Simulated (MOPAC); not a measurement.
Frequency calculation, with input and output: GeNH2Cl

- system: GeNH2Cl
- method: PM6-D3H4, closed shell, dispersion D3H4, COSMO solvent acetonitrile (MOPAC 23.2.5)

The geometry was optimised with PM6-D3H4.

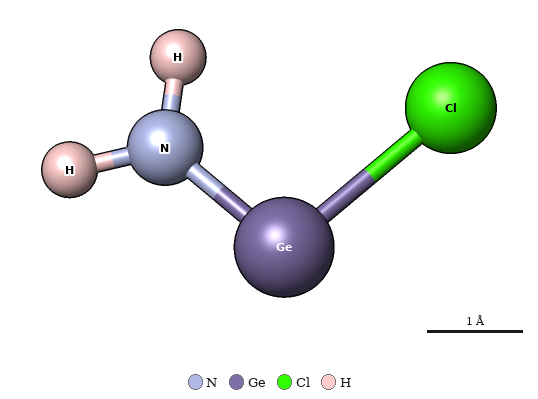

Figure 1. The structure (ball-and-stick view, seen at a tilt). Sticks mark near contacts. Bond lengths as drawn: Cl–Ge 2.33 Å, Ge–N 1.72 Å and H–N 1.03 Å.

## The input (calc.mop)
```
PM6-D3H4 EPS=35.7 THERMO(100,1000,300) SINGLET CHARGE=0 FORCE LET AUX(PRECISION=9) THREADS=1
job ClGeH2N

N -0.520089 1 0.242693 1 -0.326594 1
Ge -0.162976 1 -1.193020 1 0.542589 1
Cl 2.025630 1 -0.604553 1 1.096952 1
H 0.132702 1 1.025903 1 -0.474029 1
H -1.424328 1 0.442022 1 -0.782576 1
```

Run as:
```bash
mopac calc.mop
```

## The program's output
```
MOPAC v23.2.5
PM6-D3H4 CALCULATION RESULTS

 *  PM6-D3H4   - CORRECT DISPERSION AND HYDROGEN BOND TERMS USING THE D3H4 METHOD
 *  SINGLET    - SPIN STATE DEFINED AS A SINGLET
 *
 *
 *
 *                 CHARGE ON SYSTEM = 0
 *
 *
 *
 *  EPS=35.7   - USE COSMO IMPLICIT SOLVATION MODEL
 *  LET        - OVERRIDE SOME SAFETY CHECKS
 *  FORCE      - FORCE CALCULATION SPECIFIED
 *  THREADS=1  - MULTI-THREADING NOT USED
 *  AUX        - OUTPUT AUXILIARY INFORMATION
 *  THERMO     - THERMODYNAMIC QUANTITIES TO BE CALCULATED
PM6-D3H4 EPS=35.7 THERMO(100,1000,300) SINGLET CHARGE=0 FORCE LET AUX(PRECISION=9) THREADS=1
 job ClGeH2N

   ATOM   CHEMICAL          X               Y               Z
  NUMBER   SYMBOL      (ANGSTROMS)     (ANGSTROMS)     (ANGSTROMS)

     1       N         -0.52008900  *   0.24269300  *  -0.32659400  *
     2      Ge         -0.16297600  *  -1.19302000  *   0.54258900  *
     3      Cl          2.02563000  *  -0.60455300  *   1.09695200  *
     4       H          0.13270200  *   1.02590300  *  -0.47402900  *
     5       H         -1.42432800  *   0.44202200  *  -0.78257600  *

          CARTESIAN COORDINATES

    NO.       ATOM           X           Y           Z

     1         N         -0.5201      0.2427     -0.3266
     2        Ge         -0.1630     -1.1930      0.5426
     3        Cl          2.0256     -0.6046      1.0970
     4         H          0.1327      1.0259     -0.4740
     5         H         -1.4243      0.4420     -0.7826

           Empirical Formula: H2 N Ge Cl  =     5 atoms

      MOLECULAR POINT GROUP   :   Cs

 SINGLET STATE CALCULATION

      RHF CALCULATION, NO. OF DOUBLY OCCUPIED LEVELS = 9

          HEAT OF FORMATION =     -33.268308 KCALS/MOLE

          CARTESIAN COORDINATE DERIVATIVES

   NUMBER  ATOM         X            Y            Z

     1       N      0.067220     0.086856     0.083101
     2      Ge     -0.274714    -0.197108    -0.022573
     3      Cl      0.218062    -0.027279     0.019148
     4       H      0.001619     0.142705    -0.058786
     5       H     -0.012187    -0.005174    -0.020891

 DIPOLE           X         Y         Z       TOTAL
 POINT-CHG.    -1.131    -6.906    -0.006     6.998
 HYBRID        -2.634     1.226    -0.010     2.905
 SUM           -3.765    -5.679    -0.016     6.814

          GRADIENT NORM =   0.45486

          MOLECULAR WEIGHT =  124.07

          ROTATIONAL CONSTANTS IN CM(-1)

          A =    0.42668545   B =    0.11305287   C =    0.08937298

           PRINCIPAL MOMENTS OF INERTIA IN UNITS OF 10**(-40)*GRAM-CM**2

          A =       65.6051   B =      247.6076   C =      313.2127

          ORIENTATION OF MOLECULE IN FORCE CALCULATION

    NO.       ATOM         X         Y         Z

     1          N      -1.5544   -0.6630    0.0000
     2         Ge       0.1615   -0.6630    0.0000
     3         Cl       0.4054    1.6574    0.0000
     4          H      -2.1486    0.1786   -0.0032
     5          H      -2.1404   -1.5127   -0.0016

    FIRST DERIVATIVES WILL BE USED IN THE CALCULATION OF SECOND DERIVATIVES

          ESTIMATED TIME TO COMPLETE CALCULATION =        0.23 SECONDS

    FOR POINT-GROUP Cs   THERE ARE   2 UNIQUE SYMMETRY FUNCTIONS.

 STEP:   1 TIME =     0.00 SECS, INTEGRAL =      0.00 TIME LEFT: 172799.99
 STEP:   2 TIME =     0.00 SECS, INTEGRAL =      0.01 TIME LEFT: 172799.98
 STEP:   3 TIME =     0.00 SECS, INTEGRAL =      0.01 TIME LEFT: 172799.98
 STEP:   4 TIME =     0.00 SECS, INTEGRAL =      0.02 TIME LEFT: 172799.98
 STEP:   5 TIME =     0.00 SECS, INTEGRAL =      0.02 TIME LEFT: 172799.97
 STEP:   6 TIME =     0.00 SECS, INTEGRAL =      0.02 TIME LEFT: 172799.97
 STEP:   7 TIME =     0.00 SECS, INTEGRAL =      0.03 TIME LEFT: 172799.96
 STEP:   8 TIME =     0.00 SECS, INTEGRAL =      0.03 TIME LEFT: 172799.96
 STEP:   9 TIME =     0.00 SECS, INTEGRAL =      0.04 TIME LEFT: 172799.96
 STEP:  10 TIME =     0.00 SECS, INTEGRAL =      0.04 TIME LEFT: 172799.96
 STEP:  11 TIME =     0.00 SECS, INTEGRAL =      0.04 TIME LEFT: 172799.95
 STEP:  12 TIME =     0.00 SECS, INTEGRAL =      0.04 TIME LEFT: 172799.95
 STEP:  13 TIME =     0.00 SECS, INTEGRAL =      0.05 TIME LEFT: 172799.95
 STEP:  14 TIME =     0.00 SECS, INTEGRAL =      0.05 TIME LEFT: 172799.94
 STEP:  15 TIME =     0.00 SECS, INTEGRAL =      0.05 TIME LEFT: 172799.94

(To convert to Hartree/Bohr^2, multiply by (10^(-21) x N x a0^2)/(4.184 x 627.51) =  0.0642)

           FORCE MATRIX IN MILLIDYNES/ANGSTROM

                  N  1      Ge  2      Cl  3       H  4       H  5
 ------------------------------------------------------------------
     N    1   8.786287
    Ge    2   2.938512   4.045331
    Cl    3   0.247238   0.891188   0.953881
     H    4   3.758910   0.535466   0.048161   4.411579
     H    5   3.717867   0.552986   0.060837   0.761105   4.384681

          HEAT OF FORMATION =     -33.268308 KCALS/MOLE

          ZERO POINT ENERGY      14.411 KCAL/MOL

           NORMAL COORDINATE ANALYSIS (Total motion = 1 Angstrom)

   Root No.       1         2         3         4         5         6         7         8

                 1 A'      2 A'      1 A"      2 A"      3 A'      4 A'      5 A'      6 A'

                 166.5     255.4     304.2     670.4     694.8     830.5    1630.8    2696.0

           1    0.0266   -0.0169    0.0000    0.0000    0.3338   -0.0039   -0.0521   -0.0004
           2    0.1959   -0.0595    0.0000   -0.0000    0.0100    0.0791   -0.0007   -0.0529
           3    0.0000    0.0000   -0.0013   -0.0879    0.0001   -0.0000    0.0000   -0.0000
           4    0.0327   -0.0269    0.0000   -0.0000   -0.0714    0.0018   -0.0010   -0.0001
           5   -0.0387   -0.2214   -0.0000    0.0000   -0.0008   -0.0097   -0.0003   -0.0003
           6    0.0000    0.0000   -0.0055    0.0046   -0.0000   -0.0000   -0.0000    0.0000
           7   -0.0789    0.0637   -0.0000    0.0000   -0.0025   -0.0022    0.0001    0.0001
           8   -0.0153    0.4756    0.0000   -0.0000   -0.0020    0.0012    0.0007    0.0000
           9   -0.0000   -0.0000    0.0102   -0.0005    0.0000    0.0000   -0.0000   -0.0000
          10    0.1728    0.0804    0.0001   -0.0001    0.2790   -0.3953    0.3982   -0.2806
          11    0.3015    0.0174   -0.0000    0.0000   -0.0024   -0.2239    0.2600    0.3635
          12    0.0001    0.0000   -0.4650    0.4776    0.0000   -0.0001    0.0002   -0.0001
          13   -0.1201   -0.1503   -0.0002   -0.0001    0.3123    0.3961    0.3966    0.2912
          14    0.3008    0.0290    0.0000    0.0000   -0.0081   -0.2224   -0.2534    0.3910
          15   -0.0000   -0.0001    0.5180    0.4295    0.0000    0.0001    0.0002    0.0000

   Root No.       9

                 7 A'

                2831.8

           1    0.0312
           2   -0.0013
           3   -0.0000
           4    0.0007
           5    0.0000
           6    0.0000
           7   -0.0000
           8   -0.0001
           9   -0.0000
          10   -0.2527
          11    0.4287
          12   -0.0002
          13   -0.2318
          14   -0.4092
          15   -0.0001

           MASS-WEIGHTED COORDINATE ANALYSIS (NORMAL COORDINATES)

   Root No.       1         2         3         4         5         6         7         8

                 1 A'      2 A'      1 A"      2 A"      3 A'      4 A'      5 A'      6 A'

                 166.5     255.4     304.2     670.4     694.8     830.5    1630.8    2696.0

           1    0.0911   -0.0184    0.0000    0.0001    0.8601   -0.0205   -0.2786   -0.0021
           2    0.6721   -0.0647    0.0000   -0.0000    0.0257    0.4139   -0.0037   -0.2824
           3    0.0000    0.0000   -0.0069   -0.4537    0.0001   -0.0001    0.0002   -0.0001
           4    0.2552   -0.0665    0.0000   -0.0000   -0.4189    0.0214   -0.0125   -0.0012
           5   -0.3023   -0.5479   -0.0000    0.0000   -0.0047   -0.1151   -0.0034   -0.0033
           6    0.0001    0.0000   -0.0662    0.0539   -0.0001   -0.0000   -0.0001    0.0002
           7   -0.4306    0.1101   -0.0000    0.0000   -0.0101   -0.0180    0.0007    0.0005
           8   -0.0833    0.8223    0.0000   -0.0000   -0.0083    0.0102    0.0056    0.0001
           9   -0.0001   -0.0000    0.0863   -0.0037    0.0000    0.0001   -0.0000   -0.0002
          10    0.1590    0.0234    0.0002   -0.0002    0.1929   -0.5551    0.5715   -0.4019
          11    0.2775    0.0051   -0.0000    0.0000   -0.0017   -0.3144    0.3731    0.5207
          12    0.0001    0.0000   -0.6640    0.6614    0.0000   -0.0002    0.0003   -0.0002
          13   -0.1105   -0.0438   -0.0002   -0.0002    0.2159    0.5563    0.5692    0.4171
          14    0.2768    0.0085    0.0000    0.0000   -0.0056   -0.3124   -0.3637    0.5600
          15   -0.0000   -0.0000    0.7397    0.5948    0.0000    0.0001    0.0003    0.0001

   Root No.       9

                 7 A'

                2831.8

           1    0.1673
           2   -0.0071
           3   -0.0002
           4    0.0089
           5    0.0005
           6    0.0002
           7   -0.0002
           8   -0.0009
           9   -0.0001
          10   -0.3638
          11    0.6172
          12   -0.0002
          13   -0.3338
          14   -0.5892
          15   -0.0001

          DESCRIPTION OF VIBRATIONS

 VIBRATION          1    1A'         ATOM PAIR     ENERGY CONTRIBUTION    RADIAL
 FREQUENCY           166.50         N 1 -- Ge2         +36.8% (352.5%)      2.8%
 TRANSITION DIPOLE   0.5380         N 1 -- H 4         +32.8% (333.1%)     81.5%
 TRAVEL (Ang.)       0.2583         N 1 -- H 5         +29.3% (314.8%)     98.3%
 REDUCED MASS        6.0722         Ge2 -- Cl3          +1.1% ( 60.8%)      4.1%
 EFFECTIVE MASS    125.6541
 FORCE CONSTANT      0.0992

 VIBRATION          2    2A'         ATOM PAIR     ENERGY CONTRIBUTION    RADIAL
 FREQUENCY           255.39         Ge2 -- Cl3         +78.3% (102.1%)     99.9%
 TRANSITION DIPOLE   7.8484         N 1 -- Ge2         +12.3% ( 40.5%)      1.0%
 TRAVEL (Ang.)       0.1059         N 1 -- H 5          +4.9% ( 25.7%)     34.9%
 REDUCED MASS       23.5322         N 1 -- H 4          +4.5% ( 24.5%)     16.3%
 EFFECTIVE MASS     47.8095
 FORCE CONSTANT      0.9043

 VIBRATION          3    1A"         ATOM PAIR     ENERGY CONTRIBUTION    RADIAL
 FREQUENCY           304.24         N 1 -- H 5         +53.9% (112.5%)      0.0%
 TRANSITION DIPOLE   0.1100         N 1 -- H 4         +46.0% (103.9%)      0.0%
 TRAVEL (Ang.)       0.6651
 REDUCED MASS        0.5011
 EFFECTIVE MASS      1.3038
 FORCE CONSTANT      0.0273

 VIBRATION          4    2A"         ATOM PAIR     ENERGY CONTRIBUTION    RADIAL
 FREQUENCY           670.39         N 1 -- H 4         +53.6% ( 67.6%)      0.0%
 TRANSITION DIPOLE   2.1339         N 1 -- H 5         +41.2% ( 59.2%)      0.0%
 TRAVEL (Ang.)       0.3319         N 1 -- Ge2          +5.2% ( 21.1%)      0.0%
 REDUCED MASS        0.9133
 EFFECTIVE MASS      2.5559
 FORCE CONSTANT      0.2418

 VIBRATION          5    3A'         ATOM PAIR     ENERGY CONTRIBUTION    RADIAL
 FREQUENCY           694.81         N 1 -- Ge2         +44.3% (121.2%)     99.9%
 TRANSITION DIPOLE   3.7100         N 1 -- H 4         +27.7% ( 95.8%)     29.5%
 TRAVEL (Ang.)       0.0989         N 1 -- H 5         +27.0% ( 94.5%)     36.8%
 REDUCED MASS        9.9197         Ge2 -- Cl3          +1.0% ( 18.0%)      0.9%
 EFFECTIVE MASS     23.3437
 FORCE CONSTANT      2.8215

 VIBRATION          6    4A'         ATOM PAIR     ENERGY CONTRIBUTION    RADIAL
 FREQUENCY           830.53         N 1 -- H 5         +46.5% (105.4%)      8.5%
 TRANSITION DIPOLE   0.4521         N 1 -- H 4         +45.8% (104.6%)     10.1%
 TRAVEL (Ang.)       0.3267         N 1 -- Ge2          +7.6% ( 42.7%)      0.6%
 REDUCED MASS        0.7608
 EFFECTIVE MASS      3.6305
 FORCE CONSTANT      0.3092

 VIBRATION          7    5A'         ATOM PAIR     ENERGY CONTRIBUTION    RADIAL
 FREQUENCY          1630.77         N 1 -- H 4         +49.1% ( 59.3%)      3.8%
 TRANSITION DIPOLE   0.8635         N 1 -- H 5         +47.7% ( 58.5%)      4.0%
 TRAVEL (Ang.)       0.2839         N 1 -- Ge2          +3.2% ( 15.0%)    100.0%
 REDUCED MASS        0.5130
 EFFECTIVE MASS      1.6029
 FORCE CONSTANT      0.8039

 VIBRATION          8    6A'         ATOM PAIR     ENERGY CONTRIBUTION    RADIAL
 FREQUENCY          2696.03         N 1 -- H 5         +52.3% ( 75.1%)     98.0%
 TRANSITION DIPOLE   1.2157         N 1 -- H 4         +47.0% ( 71.2%)     97.7%
 TRAVEL (Ang.)       0.2199         N 1 -- Ge2          +0.7% (  8.8%)      0.0%
 REDUCED MASS        0.5174
 EFFECTIVE MASS      1.5050
 FORCE CONSTANT      2.2157

 VIBRATION          9    7A'         ATOM PAIR     ENERGY CONTRIBUTION    RADIAL
 FREQUENCY          2831.82         N 1 -- H 4         +53.0% ( 70.2%)     99.2%
 TRANSITION DIPOLE   1.3242         N 1 -- H 5         +46.8% ( 66.0%)     98.9%
 TRAVEL (Ang.)       0.2208         N 1 -- Ge2          +0.3% (  5.2%)     99.8%
 REDUCED MASS        0.4885
 EFFECTIVE MASS      1.1828
 FORCE CONSTANT      2.3082

      SYMMETRY NUMBER FOR POINT-GROUP Cs  =  1

          SYSTEM IS A GROUND STATE

 job ClGeH2N

          MOLECULE IS NOT LINEAR

          THERE ARE  9 GENUINE VIBRATIONS IN THIS SYSTEM
          THIS THERMODYNAMICS CALCULATION IS LIMITED TO
          MOLECULES WHICH HAVE NO INTERNAL ROTATIONS

                    CALCULATED THERMODYNAMIC PROPERTIES
                                          *
   TEMP. (K)   PARTITION FUNCTION   H.O.F.    ENTHALPY  HEAT CAPACITY ENTROPY
                                   KCAL/MOL   CAL/MOLE    CAL/K/MOL  CAL/K/MOL

 298.00  VIB.     0.3647D+01                  1142.0326     7.6764     6.4034
         ROT.     0.8047D+05                   888.2803     2.9808    25.4274
         INT.     0.2934D+06                  2030.3129    10.6572    31.8309
         TRA.     0.1336D+28                  1480.4672     4.9680    40.3586
         TOT.                      -33.268    3510.7800    15.6252    72.1894

 100.00  VIB.     0.1143D+01                    78.0210     2.4876     1.0465
         ROT.     0.1564D+05                   298.0806     2.9808    22.1726
         INT.     0.1788D+05                   376.1017     5.4684    23.2191
         TRA.     0.2597D+27                   496.8011     4.9680    34.9338
         TOT.                      -35.906     872.9027    10.4364    58.1529

 400.00  VIB.     0.7018D+01                  2009.9068     9.2491     8.8968
         ROT.     0.1251D+06                  1192.3226     2.9808    26.3049
         INT.     0.8782D+06                  3202.2294    12.2300    35.2017
         TRA.     0.2078D+28                  1987.2043     4.9680    41.8210
         TOT.                      -31.590    5189.4337    17.1980    77.0227

 700.00  VIB.     0.4074D+02                  5247.9070    12.0649    14.8641
         ROT.     0.2897D+06                  2086.5645     2.9808    27.9730
         INT.     0.1180D+08                  7334.4715    15.0457    42.8371
         TRA.     0.4810D+28                  3477.6075     4.9680    44.6012
         TOT.                      -25.967   10812.0790    20.0137    87.4383

1000.00  VIB.     0.1814D+03                  9151.5143    13.8405    19.4863
         ROT.     0.4946D+06                  2980.8064     2.9808    29.0362
         INT.     0.8972D+08                 12132.3207    16.8213    48.5225
         TRA.     0.8213D+28                  4968.0106     4.9680    46.3732
         TOT.                      -19.679   17100.3313    21.7893    94.8957

   *: NOTE: HEATS OF FORMATION ARE RELATIVE TO THE
            ELEMENTS IN THEIR STANDARD STATE AT 298K
              (=  Standard Enthalpy of Formation).

            Hvib:  Zero-point energy is not included.
                   frequencies of less than zero cm-1 are not included.
            Hrot = (3/2)RT
            Htra = (3/2)RT + pV = (5/2)RT

            Heat capacity is Cp, not Cv

           FORCE CONSTANT IN CARTESIAN COORDINATES (Millidynes/A)

    ATOM   CHEMICAL       X               Y               Z
   NUMBER   SYMBOL  FORCE CONSTANT  FORCE CONSTANT  FORCE CONSTANT

      1       N        6.500848        5.871360        0.778864
      2      Ge        3.835507        1.340860        0.102896
      3      Cl        0.133762        0.930320        0.024801
      4       H        1.980424        3.246101        0.136436
      5       H        1.933259        3.257028        0.125911

 *                    *
 * JOB ENDED NORMALLY *
 *                    *

 TOTAL JOB TIME:             0.07 SECONDS

 == MOPAC DONE ==
```

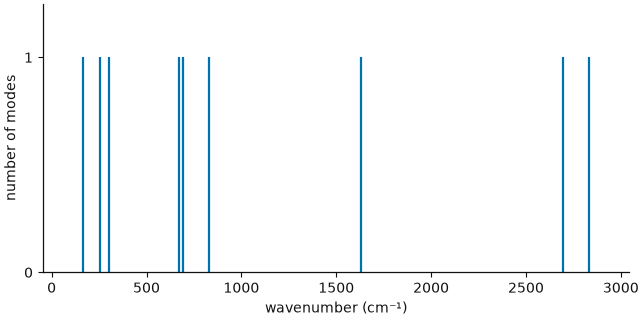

Figure 2. Harmonic vibrational wavenumbers from the force constants; neighbouring modes closer than 12 cm⁻¹ are counted in one stick. 9 modes from 166 to 2832 cm⁻¹, none imaginary.

## Summary

```json
{"quantity": "outcome", "value": "converged"}
{"quantity": "heat of formation", "value": "−33.27 kcal/mol"}
{"quantity": "basis functions", "value": "19"}
{"quantity": "zero-point energy", "value": "0.022965 hartree"}
{"quantity": "wavenumbers, lowest and highest", "value": "166 and 2832 cm⁻¹"}
{"quantity": "hardware", "value": "1 thread of Intel Xeon (Granite Rapids), 192 GiB of memory available, shared host"}
{"quantity": "peak memory", "value": "0.11 GiB"}
```

MOPAC's energies along a path are heats of formation.
